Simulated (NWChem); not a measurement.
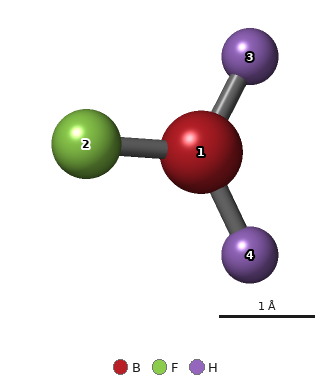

Figure 1. The structure (ball-and-stick view, seen at a tilt; atoms are numbered from 1 in the order of the input). Bond lengths as drawn: B–F 1.32 Å and B–H 1.20 Å.

## Energy and gradient calculation of BH$_{2}$F

The run: energy and gradient calculation of BH$_{2}$F. Method and program: MP2/def2-TZVP, RHF (NWChem 7.3.0).

The geometry comes from this level: PBE0-D4/def2-TZVP.

Input file:
```python
from ase import Atoms
from ase.calculators.nwchem import NWChem

molecule = Atoms('BFHH', positions=[
    [-0.027300, -0.004000, -0.030800],
    [1.061200, -0.296700, 0.649900],
    [-1.012500, -0.649100, 0.186200],
    [0.034200, 0.889600, -0.825600],
])

calc = NWChem(
    label='bfh2',
    theory='mp2',
    memory='2200 mb',
    basis='def2-TZVP',
    basispar='spherical bse',
    scf={'nopen': '0', 'rhf': None, 'thresh': '1e-08', 'maxiter': '80'},
    mp2={'freeze': 'core 2', 'tight': None},
)
molecule.calc = calc

forces = molecule.get_forces()
e = molecule.get_potential_energy()
print(f"E = {e:.6f} eV")
print("forces (eV/A):")
for s, f in zip(molecule.symbols, forces):
    print(f"{s:2s} {f[0]:10.5f} {f[1]:10.5f} {f[2]:10.5f}")
```

File bfh2.nwi:
```
title "bfh2"

permanent_dir bfh2

scratch_dir bfh2

start bfh2

geometry units angstrom nocenter noautosym noautoz
  B  -2.7300000000000001e-02 -4.0000000000000001e-03 -3.0800000000000001e-02
  F  1.0611999999999999e+00 -2.9670000000000002e-01 6.4990000000000003e-01
  H  -1.0125000000000000e+00 -6.4910000000000001e-01 1.8620000000000000e-01
  H  3.4200000000000001e-02 8.8959999999999995e-01 -8.2560000000000000e-01
end

memory 2200 mb

basis spherical bse noprint
   * library def2-TZVP
end

scf
  nopen 0
  rhf
  thresh 1e-08
  maxiter 80
end
mp2
  freeze core 2
  tight
end

task mp2 gradient
```

Run on 1 thread of Intel Xeon (Granite Rapids), 16 GiB of memory available, shared host.

Run as:
```bash
export ASE_NWCHEM_COMMAND="nwchem PREFIX.nwi > PREFIX.nwo"
python run.py
```

Output:
```
E = -3421.275969 eV
forces (eV/A):
B    -0.35610    0.09739   -0.22446
F     0.27459   -0.07430    0.17221
H     0.09852    0.07348   -0.02982
H    -0.01707   -0.09657    0.08207
```

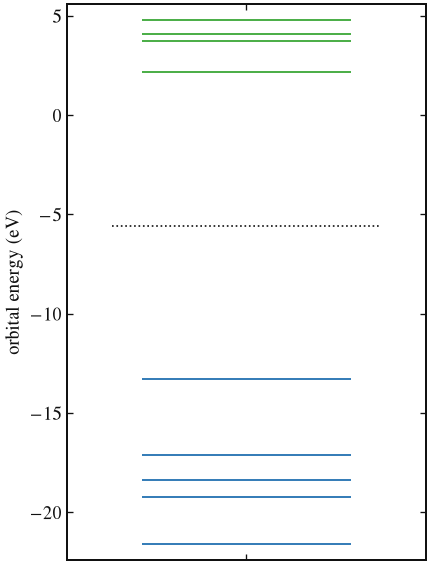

Figure 2. Orbital energies near the frontier (SCF reference); the dotted line parts filled from empty levels, and levels within 0.02 eV of each other stand side by side. Highest filled −13.27 eV, lowest empty 2.14 eV, 15.41 eV apart.

Results in brief:

```csv
quantity,value
outcome,converged
total energy,−125.729574 hartree
SCF energy,−125.379394 hartree
correlation energy,−0.350179 hartree
basis functions,74
largest force,0.432 eV/Å
HOMO of the SCF reference,−13.27 eV
LUMO of the SCF reference,2.14 eV
wall time,11 s
peak memory,0.16 GiB
```
